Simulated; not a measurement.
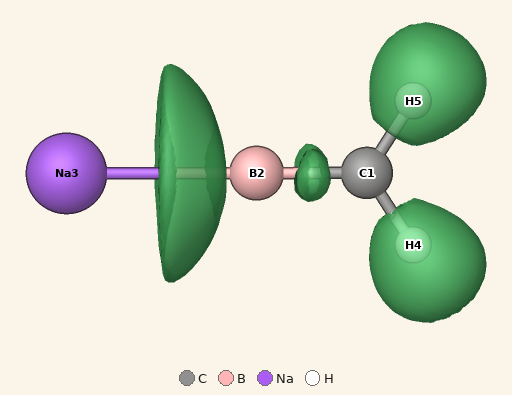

Figure 1: CH2BNa (SMILES C=[B][Na]). Isosurface of the ELF at 0.9 (green), seen across its widest extent. Core shells and regions of very low density are left out.

Geometry: PBE0-D3(BJ)/pcseg-1.

Computed with an electronic-structure code, isolated molecule in a Gaussian basis; Kohn-Sham density functional theory, functional PBE0.

Input file:

```
crystal:
  periodic: [false, false, false]
  atoms:
    - {symbol: C, position_ang: [-0.381717, 1.346368, 0.812296]}
    - {symbol: B, position_ang: [-0.862397, 1.888331, 2.016382]}
    - {symbol: Na, position_ang: [-1.691087, 2.824561, 4.092089]}
    - {symbol: H, position_ang: [-1.036491, 0.857494, 0.084313]}
    - {symbol: H, position_ang: [0.675573, 1.381440, 0.531979]}
basis:
  gaussian:
    orbitals: def2-TZVPD
hamiltonian:
  xc: pbe0
output: {forces: true, orbitals: {seedname: orbitals}}
```

Run with:

```sh
dft run input.yaml --threads 1 --pin off --max-ram 2610MiB --events-out events.jsonl --progress --plain --runs-dir runs
```

**Describe the localisation domains.**

The surface consists of one region between bonded B–C atoms (shared pairs), two regions around hydrogen nuclei and one lobe of the valence shell of B pointing towards Na.

Values along some short contacts:
C–B (1.41 Å): the ELF peaks at about 0.95 between the atoms: localised, covalent bonding. Na–B (2.42 Å): the ELF peaks at about 1 in the valence shell of B, 0.9 Å from its nucleus, and is about 0.75 at the midpoint.

Run time: the run behind this (5 atoms in its input) took 2.8 s on one thread of Arm Neoverse V2. The host was shared with other jobs. The program was a development build.
